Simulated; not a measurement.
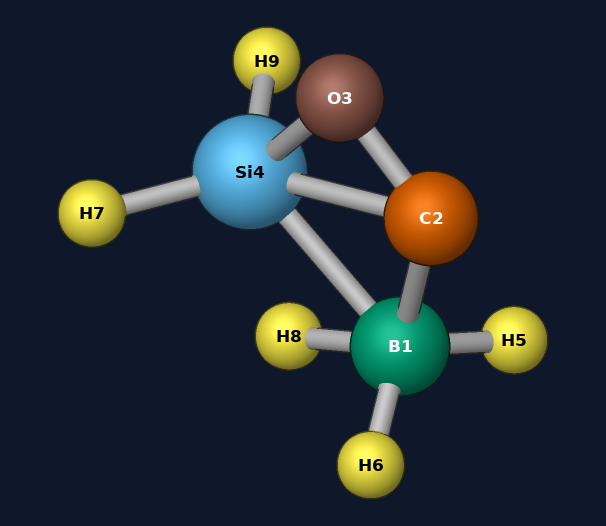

The questions are on Mulliken charges. The geometry was computed by an optimisation with PBE0-D4/def2-TZVP. No frequency run is at hand to confirm it as a minimum. Properties computed with RKS PBE0-D4/def2-TZVP.

Question: Which atom carries the highest charge (most positive or least negative)?

Answer: Si4 (0.31 e).

Question: And the lowest?

Answer: B1 (−0.33 e).

Give the Mulliken charges atom by atom.

```csv
atom,value (e)
B1,−0.33
C2,0.00
O3,−0.21
Si4,0.31
H5,0.06
H6,0.06
H7,0.00
H8,0.10
H9,0.00
```

Mulliken values depend strongly on the basis set and can even reverse the polarity of a bond.

Timing: the PBE0-D4/def2-TZVP run behind this (9 atoms in its input) took 36 s on 2 threads of AMD EPYC 7R43. The host was shared, so the time is rough. The program was a development build.
